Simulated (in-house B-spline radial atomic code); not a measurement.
# Pt: a fraction of an electron removed from 4d

Aim: the energy of Pt as a fraction of an electron is removed from 4d, to see how far it bends away from a straight line.

Program: in-house B-spline radial atomic code version 1. Level of theory: non-relativistic wB97X, spin-polarised, spherical fractional occupations, point nucleus, basis-set limit. These are calculated values, not measurements, unless marked.

**1. Starting point**

| Item | Value |
| --- | --- |
| element | platinum (Z = 78) |
| charge | 0 |
| electrons | 78 |
| configuration | [Xe] 4f14 5d9 6s1 |
| Hamiltonian | non-relativistic |
| nucleus | point |

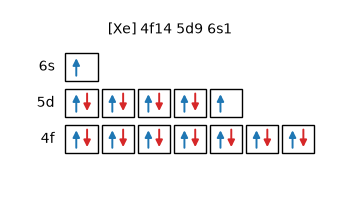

Outer shells as boxes.

Where spins are not typed, each open shell is filled with up spins first.

**2. The start, at fraction 0**

Input settings:

```ini
Z = 78
electrons = 78.0
configuration = [Xe] 4f14 5d9 6s1
hamiltonian = nr
method = wb97x
spin_polarised = True
```

The program writes no log. Results of the run, from its result record (rounded, main fields):

```text
{
  "status": "converged",
  "scf [iteration, energy, orbital gradient]": [
    [1, -17333.7738925, 1.02],
    [2, -17335.063371, 0.157],
    [3, -17335.63598, 0.0511],
    [4, -17335.6495586, 0.0165],
    [5, -17335.6505515, 0.00289],
    [6, -17335.6506686, 0.00193],
    [7, -17335.6508562, 0.000333],
    [8, -17335.6508633, 0.000179],
    [9, -17335.6508657, 3.74e-05],
    [10, -17335.6508658, 4.24e-06],
    [11, -17335.6508658, 3.68e-07]
  ],
  "energy [hartree]": {"total": -17335.6508658, "kinetic": 17331.5896333, "nuclear": -41292.2702462, "coulomb": 6960.66180326, "exact_exchange": -62.9463387481, "xc": -272.685717502},
  "orbitals [hartree, bohr; first row names the columns]": [
    ["name", "occ", "eps", "<r>", "<r^2>", "<1/r>", "r_max", "density_at_nucleus", "spin_orbit_zeta"],
    ["1s up", 1.0, -2618.5116, 0.019411, 0.00050348, 77.453, 0.012881, 149000.0, "-"],
    ["1s down", 1.0, -2618.5112, 0.019411, 0.00050348, 77.453, 0.012881, 149000.0, "-"],
    ["2s up", 1.0, -436.67769, 0.081803, 0.0078418, 18.219, 0.070042, 16461.0, "-"],
    ["2s down", 1.0, -436.67393, 0.081803, 0.0078418, 18.219, 0.070042, 16461.0, "-"],
    ["2p up", 3.0, -419.46815, 0.069155, 0.0057901, 18.25, 0.054351, "-", 33.829],
    ["2p down", 3.0, -419.46514, 0.069155, 0.0057901, 18.25, 0.054351, "-", 33.83],
    ["3s up", 1.0, -102.16161, 0.20667, 0.048652, 7.0508, 0.19158, 3672.7, "-"],
    ["3s down", 1.0, -102.15978, 0.20667, 0.048651, 7.0509, 0.19158, 3672.7, "-"],
    ["3p up", 3.0, -94.077439, 0.19702, 0.044853, 7.0025, 0.18029, "-", 7.3204],
    ["3p down", 3.0, -94.07574, 0.19702, 0.044852, 7.0026, 0.18029, "-", 7.3205],
    ["3d up", 5.0, -79.045857, 0.17223, 0.034634, 6.9304, 0.14179, "-", 1.1734],
    ["3d down", 5.0, -79.043125, 0.17223, 0.034634, 6.9304, 0.1418, "-", 1.1734],
    ["4s up", 1.0, -21.637397, 0.4561, 0.23428, 3.0735, 0.42812, 904.58, "-"],
    ["4s down", 1.0, -21.634453, 0.45612, 0.23429, 3.0732, 0.42814, 904.36, "-"],
    ["4p up", 3.0, -18.163769, 0.46083, 0.24096, 2.9842, 0.42773, "-", 1.7097],
    ["4p down", 3.0, -18.160862, 0.46083, 0.24095, 2.984, 0.42775, "-", 1.7094],
    ["4d up", 5.0, -11.798036, 0.47041, 0.2554, 2.7983, 0.42111, "-", 0.23888],
    ["4d down", 5.0, -11.79415, 0.4704, 0.25537, 2.7981, 0.42115, "-", 0.23884],
    ["5s up", 1.0, -3.2071026, 1.0572, 1.2543, 1.25, 0.96033, 167.64, "-"],
    ["5s down", 1.0, -3.1752063, 1.0563, 1.2523, 1.2519, 0.95943, 168.34, "-"],
    ["5p up", 3.0, -2.1149826, 1.1572, 1.5177, 1.1338, 1.0221, "-", 0.27059],
    ["5p down", 3.0, -2.0766219, 1.1545, 1.5104, 1.137, 1.0205, "-", 0.27261],
    ["4f up", 7.0, -3.2941505, 0.50275, 0.3061, 2.4378, 0.37954, "-", 0.038217],
    ["4f down", 7.0, -3.289696, 0.50225, 0.30529, 2.4391, 0.37953, "-", 0.038255],
    ["5d up", 5.0, -0.43216874, 1.6247, 3.1686, 0.81415, 1.2425, "-", 0.020243],
    ["5d down", 4.0, -0.33800054, 1.6695, 3.3882, 0.79972, 1.2445, "-", 0.019596],
    ["6s up", 1.0, -0.24201987, 3.4199, 13.521, 0.36776, 2.7683, 11.89, "-"]
  ],
  "sum_r [bohr^k]": {"-1": 529.3881, "1": 46.62114, "2": 64.02025},
  "density_at_nucleus [bohr^-3]": 340426.9,
  "spin_density_at_nucleus [bohr^-3]": 11.32414,
  "mass_velocity [hartree]": -3140.333,
  "darwin [hartree]": 2221.104
}
```

Wall time 1.6 s (1 thread, shared host).

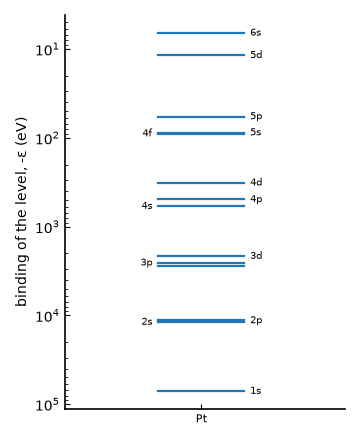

Orbital energies of this run on a logarithmic scale (up spins).

**3. 0.21 electron removed from 4d**

Input settings:

```ini
Z = 78
electrons = 77.78999999999999
configuration = [Kr] 4d9.79 4f14 5s2 5p6 5d9 6s1
hamiltonian = nr
method = wb97x
spin_polarised = True
```

From the record:

```text
{
  "status": "converged",
  "scf [iteration, energy, orbital gradient]": [
    [1, -17331.3902193, 1.02],
    [2, -17332.7032129, 0.198],
    [3, -17333.1444647, 0.055],
    [4, -17333.1571654, 0.02],
    [5, -17333.1582048, 0.0047],
    [6, -17333.1583636, 0.000919],
    [7, -17333.1583835, 0.000339],
    [8, -17333.1583878, 8.85e-05],
    [9, -17333.1583884, 2.6e-05],
    [10, -17333.1583884, 4.09e-06],
    [11, -17333.1583884, 6.03e-07]
  ],
  "energy [hartree]": {"total": -17333.1583884, "kinetic": 17329.1316267, "nuclear": -41274.072912, "coulomb": 6947.05200145, "exact_exchange": -62.8035588141, "xc": -272.465545819},
  "orbitals [hartree, bohr; first row names the columns]": [
    ["name", "occ", "eps", "<r>"],
    ["1s up", 1.0, -2618.7476, 0.019411],
    ["1s down", 1.0, -2618.747, 0.019411],
    ["2s up", 1.0, -436.91381, 0.081802],
    ["2s down", 1.0, -436.90218, 0.081802],
    ["2p up", 3.0, -419.70583, 0.069154],
    ["2p down", 3.0, -419.6964, 0.069153],
    ["3s up", 1.0, -102.37285, 0.20666],
    ["3s down", 1.0, -102.36727, 0.20666],
    ["3p up", 3.0, -94.289886, 0.19701],
    ["3p down", 3.0, -94.284289, 0.197],
    ["3d up", 5.0, -79.263316, 0.17222],
    ["3d down", 5.0, -79.254073, 0.17222],
    ["4s up", 1.0, -21.82725, 0.45578],
    ["4s down", 1.0, -21.808577, 0.45583],
    ["4p up", 3.0, -18.35274, 0.46043],
    ["4p down", 3.0, -18.332657, 0.46048],
    ["4d up", 5.0, -11.985449, 0.46975],
    ["4d down", 4.79, -11.94465, 0.46986],
    ["4f up", 7.0, -3.4749029, 0.50055],
    ["4f down", 7.0, -3.4580905, 0.50029],
    ["5s up", 1.0, -3.3165325, 1.0532],
    ["5s down", 1.0, -3.2823918, 1.0527],
    ["5p up", 3.0, -2.2185301, 1.1513],
    ["5p down", 3.0, -2.1784703, 1.149],
    ["5d up", 5.0, -0.51857069, 1.5927],
    ["5d down", 4.0, -0.42290768, 1.63],
    ["6s up", 1.0, -0.29996749, 3.2831]
  ],
  "sum_r [bohr^k]": {"-1": 529.1548, "1": 45.98821, "2": 61.20168},
  "energy_minus_base [hartree]": 2.49247742
}
```

Run time: 1.4 s. Hardware: 1 thread, shared host.

energy_minus_base is the energy less that of the reference run.

**4. 0.34 electron removed from 4d**

Input settings:

```ini
Z = 78
electrons = 77.66
configuration = [Kr] 4d9.66 4f14 5s2 5p6 5d9 6s1
hamiltonian = nr
method = wb97x
spin_polarised = True
```

From the record:

```text
{
  "status": "converged",
  "scf [iteration, energy, orbital gradient]": [
    [1, -17329.8714615, 1.02],
    [2, -17331.1412731, 0.213],
    [3, -17331.5836342, 0.0522],
    [4, -17331.5980944, 0.0203],
    [5, -17331.599143, 0.00519],
    [6, -17331.599334, 0.00162],
    [7, -17331.5993686, 0.000403],
    [8, -17331.5993735, 0.000179],
    [9, -17331.5993752, 2.09e-05],
    [10, -17331.5993752, 3.64e-06],
    [11, -17331.5993752, 4.18e-07]
  ],
  "energy [hartree]": {"total": -17331.5993752, "kinetic": 17327.5930376, "nuclear": -41262.581064, "coulomb": 6938.4329575, "exact_exchange": -62.7168323669, "xc": -272.327473959},
  "orbitals [hartree, bohr; first row names the columns]": [
    ["name", "occ", "eps", "<r>"],
    ["1s up", 1.0, -2618.8967, 0.019411],
    ["1s down", 1.0, -2618.896, 0.019411],
    ["2s up", 1.0, -437.06294, 0.081802],
    ["2s down", 1.0, -437.04641, 0.081801],
    ["2p up", 3.0, -419.85592, 0.069154],
    ["2p down", 3.0, -419.84249, 0.069153],
    ["3s up", 1.0, -102.50653, 0.20666],
    ["3s down", 1.0, -102.4986, 0.20665],
    ["3p up", 3.0, -94.424311, 0.197],
    ["3p down", 3.0, -94.416281, 0.19699],
    ["3d up", 5.0, -79.400858, 0.17221],
    ["3d down", 5.0, -79.387562, 0.17221],
    ["4s up", 1.0, -21.947493, 0.45559],
    ["4s down", 1.0, -21.919052, 0.45565],
    ["4p up", 3.0, -18.47244, 0.46019],
    ["4p down", 3.0, -18.441689, 0.46026],
    ["4d up", 5.0, -12.104199, 0.46935],
    ["4d down", 4.66, -12.040495, 0.46953],
    ["4f up", 7.0, -3.5896196, 0.49922],
    ["4f down", 7.0, -3.5650989, 0.49909],
    ["5s up", 1.0, -3.3867527, 1.0508],
    ["5s down", 1.0, -3.3511876, 1.0504],
    ["5p up", 3.0, -2.2850715, 1.1476],
    ["5p down", 3.0, -2.2439171, 1.1456],
    ["5d up", 5.0, -0.57440343, 1.5741],
    ["5d down", 4.0, -0.47777373, 1.6077],
    ["6s up", 1.0, -0.33727553, 3.209]
  ],
  "sum_r [bohr^k]": {"-1": 529.0074, "1": 45.62162, "2": 59.66683},
  "energy_minus_base [hartree]": 4.05149063
}
```

It took 1.4 s on 1 thread, shared host.

**5. 0.45 electron removed from 4d**

Input settings:

```ini
Z = 78
electrons = 77.55
configuration = [Kr] 4d9.55 4f14 5s2 5p6 5d9 6s1
hamiltonian = nr
method = wb97x
spin_polarised = True
```

From the record:

```text
{
  "status": "converged",
  "scf [iteration, energy, orbital gradient]": [
    [1, -17328.5578769, 1.02],
    [2, -17329.7696037, 0.226],
    [3, -17330.2531488, 0.0501],
    [4, -17330.2690702, 0.0205],
    [5, -17330.2701187, 0.00543],
    [6, -17330.2703341, 0.0019],
    [7, -17330.2703833, 0.000439],
    [8, -17330.2703886, 0.000199],
    [9, -17330.27039, 1.77e-05],
    [10, -17330.27039, 3.03e-06],
    [11, -17330.27039, 3.38e-07]
  ],
  "energy [hartree]": {"total": -17330.27039, "kinetic": 17326.2807733, "nuclear": -41252.7292357, "coulomb": 6931.03219118, "exact_exchange": -62.6444932956, "xc": -272.209625539},
  "orbitals [hartree, bohr; first row names the columns]": [
    ["name", "occ", "eps", "<r>"],
    ["1s up", 1.0, -2619.0245, 0.019411],
    ["1s down", 1.0, -2619.0236, 0.019411],
    ["2s up", 1.0, -437.1908, 0.081801],
    ["2s down", 1.0, -437.1701, 0.081801],
    ["2p up", 3.0, -419.98459, 0.069153],
    ["2p down", 3.0, -419.96777, 0.069152],
    ["3s up", 1.0, -102.62128, 0.20666],
    ["3s down", 1.0, -102.61136, 0.20664],
    ["3p up", 3.0, -94.539693, 0.197],
    ["3p down", 3.0, -94.529596, 0.19699],
    ["3d up", 5.0, -79.518888, 0.1722],
    ["3d down", 5.0, -79.50215, 0.1722],
    ["4s up", 1.0, -22.050759, 0.45542],
    ["4s down", 1.0, -22.014034, 0.4555],
    ["4p up", 3.0, -18.575248, 0.45998],
    ["4p down", 3.0, -18.53545, 0.46008],
    ["4d up", 5.0, -12.206214, 0.469],
    ["4d down", 4.55, -12.123094, 0.46924],
    ["4f up", 7.0, -3.6882729, 0.49811],
    ["4f down", 7.0, -3.6571956, 0.49809],
    ["5s up", 1.0, -3.4475466, 1.0487],
    ["5s down", 1.0, -3.4107587, 1.0485],
    ["5p up", 3.0, -2.3427313, 1.1445],
    ["5p down", 3.0, -2.3006293, 1.1427],
    ["5d up", 5.0, -0.62295832, 1.559],
    ["5d down", 4.0, -0.52548991, 1.59],
    ["6s up", 1.0, -0.36965692, 3.1514]
  ],
  "sum_r [bohr^k]": {"-1": 528.8811, "1": 45.32425, "2": 58.46957},
  "energy_minus_base [hartree]": 5.38047581
}
```

Run time: 1.4 s. Hardware: 1 thread, shared host.

**6. 0.5 electron removed from 4d**

Input settings:

```ini
Z = 78
electrons = 77.5
configuration = [Kr] 4d9.5 4f14 5s2 5p6 5d9 6s1
hamiltonian = nr
method = wb97x
spin_polarised = True
```

From the record:

```text
{
  "status": "converged",
  "scf [iteration, energy, orbital gradient]": [
    [1, -17327.9513595, 1.02],
    [2, -17329.1317747, 0.231],
    [3, -17329.6455043, 0.0492],
    [4, -17329.6619575, 0.0205],
    [5, -17329.6630031, 0.0055],
    [6, -17329.6632262, 0.00196],
    [7, -17329.6632803, 0.000445],
    [8, -17329.6632855, 0.000202],
    [9, -17329.6632868, 1.63e-05],
    [10, -17329.6632868, 2.73e-06],
    [11, -17329.6632868, 3.31e-07]
  ],
  "energy [hartree]": {"total": -17329.6632868, "kinetic": 17325.6810961, "nuclear": -41248.2136432, "coulomb": 6927.63695504, "exact_exchange": -62.611937505, "xc": -272.155757284},
  "orbitals [hartree, bohr; first row names the columns]": [
    ["name", "occ", "eps", "<r>"],
    ["1s up", 1.0, -2619.0831, 0.019411],
    ["1s down", 1.0, -2619.0821, 0.019411],
    ["2s up", 1.0, -437.2494, 0.081801],
    ["2s down", 1.0, -437.22681, 0.0818],
    ["2p up", 3.0, -420.04356, 0.069153],
    ["2p down", 3.0, -420.0252, 0.069152],
    ["3s up", 1.0, -102.67391, 0.20666],
    ["3s down", 1.0, -102.66308, 0.20664],
    ["3p up", 3.0, -94.59262, 0.197],
    ["3p down", 3.0, -94.581579, 0.19698],
    ["3d up", 5.0, -79.57302, 0.1722],
    ["3d down", 5.0, -79.554713, 0.1722],
    ["4s up", 1.0, -22.098142, 0.45534],
    ["4s down", 1.0, -22.057646, 0.45543],
    ["4p up", 3.0, -18.622423, 0.45988],
    ["4p down", 3.0, -18.578506, 0.45999],
    ["4d up", 5.0, -12.253031, 0.46885],
    ["4d down", 4.5, -12.161077, 0.46911],
    ["4f up", 7.0, -3.7335785, 0.49761],
    ["4f down", 7.0, -3.6995106, 0.49764],
    ["5s up", 1.0, -3.4755797, 1.0477],
    ["5s down", 1.0, -3.4382313, 1.0476],
    ["5p up", 3.0, -2.3693337, 1.1431],
    ["5p down", 3.0, -2.326795, 1.1414],
    ["5d up", 5.0, -0.64541109, 1.5523],
    ["5d down", 4.0, -0.54755569, 1.5822],
    ["6s up", 1.0, -0.38461437, 3.1266]
  ],
  "sum_r [bohr^k]": {"-1": 528.8233, "1": 45.19262, "2": 57.95249},
  "energy_minus_base [hartree]": 5.987579
}
```

Run time: 1.6 s. Hardware: 1 thread, shared host.

**7. 0.6 electron removed from 4d**

Input settings:

```ini
Z = 78
electrons = 77.4
configuration = [Kr] 4d9.4 4f14 5s2 5p6 5d9 6s1
hamiltonian = nr
method = wb97x
spin_polarised = True
```

From the record:

```text
{
  "status": "converged",
  "scf [iteration, energy, orbital gradient]": [
    [1, -17326.7188906, 1.02],
    [2, -17327.8297966, 0.242],
    [3, -17328.4248642, 0.0474],
    [4, -17328.4420201, 0.0205],
    [5, -17328.4430543, 0.00556],
    [6, -17328.4432842, 0.00201],
    [7, -17328.443344, 0.000443],
    [8, -17328.4433488, 0.000199],
    [9, -17328.4433498, 1.55e-05],
    [10, -17328.4433499, 2.41e-06],
    [11, -17328.4433499, 3.18e-07]
  ],
  "energy [hartree]": {"total": -17328.4433499, "kinetic": 17324.4756799, "nuclear": -41239.1141523, "coulomb": 6920.79004255, "exact_exchange": -62.5474502343, "xc": -272.047469801},
  "orbitals [hartree, bohr; first row names the columns]": [
    ["name", "occ", "eps", "<r>"],
    ["1s up", 1.0, -2619.2011, 0.019411],
    ["1s down", 1.0, -2619.2, 0.019411],
    ["2s up", 1.0, -437.36751, 0.0818],
    ["2s down", 1.0, -437.34112, 0.0818],
    ["2p up", 3.0, -420.1624, 0.069153],
    ["2p down", 3.0, -420.14094, 0.069151],
    ["3s up", 1.0, -102.78006, 0.20665],
    ["3s down", 1.0, -102.7674, 0.20663],
    ["3p up", 3.0, -94.699345, 0.19699],
    ["3p down", 3.0, -94.686412, 0.19697],
    ["3d up", 5.0, -79.682163, 0.17219],
    ["3d down", 5.0, -79.660712, 0.17219],
    ["4s up", 1.0, -22.193715, 0.45519],
    ["4s down", 1.0, -22.145665, 0.4553],
    ["4p up", 3.0, -18.717581, 0.45969],
    ["4p down", 3.0, -18.665414, 0.45982],
    ["4d up", 5.0, -12.347478, 0.46853],
    ["4d down", 4.4, -12.237836, 0.46886],
    ["4f up", 7.0, -3.8250313, 0.49662],
    ["4f down", 7.0, -3.7849631, 0.49674],
    ["5s up", 1.0, -3.5323678, 1.0458],
    ["5s down", 1.0, -3.4938902, 1.0459],
    ["5p up", 3.0, -2.4232492, 1.1403],
    ["5p down", 3.0, -2.379827, 1.1388],
    ["5d up", 5.0, -0.69101037, 1.5393],
    ["5d down", 4.0, -0.5923709, 1.5671],
    ["6s up", 1.0, -0.41496475, 3.0792]
  ],
  "sum_r [bohr^k]": {"-1": 528.7066, "1": 44.93548, "2": 56.96416},
  "energy_minus_base [hartree]": 7.207516
}
```

Run time: 1.6 s. Hardware: 1 thread, shared host.

**8. 0.67 electron removed from 4d**

Input settings:

```ini
Z = 78
electrons = 77.33
configuration = [Kr] 4d9.33 4f14 5s2 5p6 5d9 6s1
hamiltonian = nr
method = wb97x
spin_polarised = True
```

From the record:

```text
{
  "status": "converged",
  "scf [iteration, energy, orbital gradient]": [
    [1, -17325.8393833, 1.02],
    [2, -17326.8975972, 0.25],
    [3, -17327.5661647, 0.0462],
    [4, -17327.5834874, 0.0204],
    [5, -17327.5845086, 0.00556],
    [6, -17327.5847358, 0.00201],
    [7, -17327.5847969, 0.000432],
    [8, -17327.5848013, 0.000191],
    [9, -17327.5848021, 1.59e-05],
    [10, -17327.5848022, 2.25e-06],
    [11, -17327.5848022, 3.06e-07]
  ],
  "energy [hartree]": {"total": -17327.5848022, "kinetic": 17323.6270328, "nuclear": -41232.6915619, "coulomb": 6915.95378, "exact_exchange": -62.5028130422, "xc": -271.97124009},
  "orbitals [hartree, bohr; first row names the columns]": [
    ["name", "occ", "eps", "<r>"],
    ["1s up", 1.0, -2619.2844, 0.019411],
    ["1s down", 1.0, -2619.2833, 0.019411],
    ["2s up", 1.0, -437.45087, 0.0818],
    ["2s down", 1.0, -437.42181, 0.081799],
    ["2p up", 3.0, -420.24628, 0.069152],
    ["2p down", 3.0, -420.22265, 0.069151],
    ["3s up", 1.0, -102.85503, 0.20665],
    ["3s down", 1.0, -102.84109, 0.20663],
    ["3p up", 3.0, -94.774729, 0.19699],
    ["3p down", 3.0, -94.760466, 0.19697],
    ["3d up", 5.0, -79.759244, 0.17218],
    ["3d down", 5.0, -79.735585, 0.17219],
    ["4s up", 1.0, -22.261238, 0.45508],
    ["4s down", 1.0, -22.207892, 0.4552],
    ["4p up", 3.0, -18.784815, 0.45956],
    ["4p down", 3.0, -18.726862, 0.4597],
    ["4d up", 5.0, -12.41422, 0.46832],
    ["4d down", 4.33, -12.29218, 0.46868],
    ["4f up", 7.0, -3.8896993, 0.49593],
    ["4f down", 7.0, -3.8454157, 0.49611],
    ["5s up", 1.0, -3.5726751, 1.0445],
    ["5s down", 1.0, -3.5334012, 1.0447],
    ["5p up", 3.0, -2.4615372, 1.1383],
    ["5p down", 3.0, -2.417489, 1.137],
    ["5d up", 5.0, -0.72346581, 1.5304],
    ["5d down", 4.0, -0.62426987, 1.557],
    ["6s up", 1.0, -0.43654803, 3.0477]
  ],
  "sum_r [bohr^k]": {"-1": 528.6243, "1": 44.76003, "2": 56.30574},
  "energy_minus_base [hartree]": 8.06606369
}
```

Run time: 1.6 s. Hardware: 1 thread, shared host.

[end of part 1 of 2]
